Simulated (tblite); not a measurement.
## C₅H₉NOSi: frequency calculation

The run: frequency calculation of C₅H₉NOSi. Method and program: GFN2-xTB harmonic vibrations, gas phase (tblite 0.8.0).

It belongs to a series of runs on one base structure; here: H on Si replaced by ethynyl.

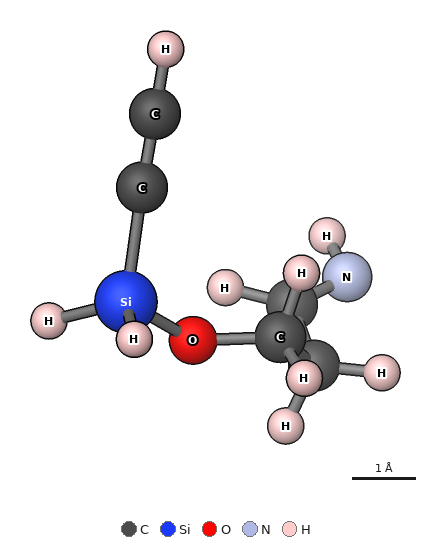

Fig. 1: The structure (ball-and-stick view, seen at a tilt).

Input:
```
{"job": {"kind": "ir", "xc": "GFN2-xTB", "basis": "xTB"}, "charge": 0, "multiplicity": 1}
C      2.706758     1.979719    -1.069031
C      2.532494     0.915177    -0.537902
Si     2.195881    -0.724984     0.265870
O      0.608495    -0.926462     0.535601
C     -0.466373    -0.864101    -0.351521
C     -1.779767    -0.816171     0.432158
C     -1.906010     0.465311     1.188406
N     -2.946557     1.157547     1.093560
H      2.870345     2.911029    -1.531881
H      2.729839    -1.746536    -0.642880
H      2.676214    -0.779979     1.638426
H     -0.456687    -1.749375    -1.000127
H     -0.378345     0.024925    -0.988315
H     -1.779664    -1.642314     1.148213
H     -2.628207    -0.924818    -0.242846
H     -1.027745     0.717621     1.797418
H     -2.957669     2.015440     1.641498
```

The first line tells a small driver script what to run in tblite; the rest is the geometry in Å.

Launched with:
```bash
OMP_NUM_THREADS=1 python <driver script> task.json out
```

What the program printed:
```
mode    cm-1     km/mol
  1       4.3      0.01
  2      47.7      0.37
  3      69.2      7.58
  4      84.6      1.60
  5     152.8      5.62
  6     181.6      1.94
  7     214.1      3.03
  8     246.1      9.96
  9     322.5     16.73
 10     371.5     21.67
 11     488.2      7.64
 12     517.2     99.90
 13     614.2     22.95
 14     645.8     13.07
 15     684.4     27.42
 16     684.9     42.56
 17     727.3     78.23
 18     744.9     57.63
 19     759.3    252.59
 20     797.4    350.41
 21     873.6     16.22
 22     972.2     73.80
 23    1020.3     28.57
 24    1050.7     20.12
 25    1060.3     14.12
 26    1130.1    111.83
 27    1169.1    166.35
 28    1215.2     20.86
 29    1253.1     12.17
 30    1298.6      8.75
 31    1346.9     16.69
 32    1368.6     36.85
 33    1434.0      8.32
 34    1486.6      0.22
 35    1747.9    141.52
 36    2203.7    289.25
 37    2211.5     83.18
 38    2321.7    261.58
 39    2853.9    106.80
 40    2889.2     55.62
 41    2916.2     44.22
 42    2965.8     17.88
 43    3013.8     23.86
 44    3334.3     20.25
 45    3350.0      2.61
```

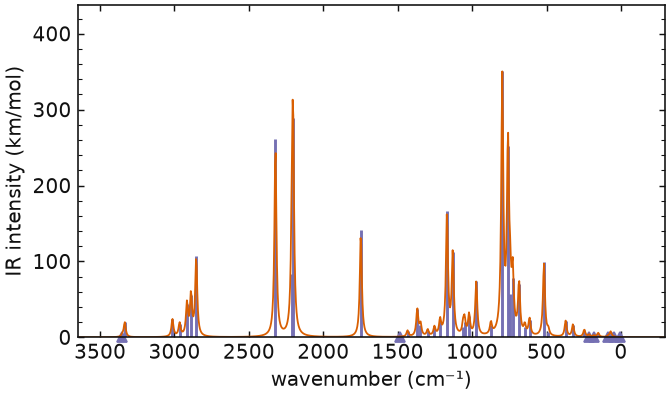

Fig. 2: Harmonic infrared spectrum, unscaled: sticks (degenerate modes added up, dark ones marked on the axis) with a Lorentzian envelope of 16 cm⁻¹ full width, scaled to the tallest stick. 45 modes from 4 to 3350 cm⁻¹, none imaginary. The strongest line is at 797 cm⁻¹ (350 km/mol).

Results in brief:

| quantity | value |
| --- | --- |
| outcome | converged |
| total energy | −651.6290 eV |
| zero-point energy | 78.4050 kcal/mol |
| hardware | 1 CPU thread, shared host |
| wall time | 1.9 s |
| peak memory | 0.18 GiB |

Hardware: one thread of Intel Xeon at 2.5 GHz. The machine was shared with other jobs.
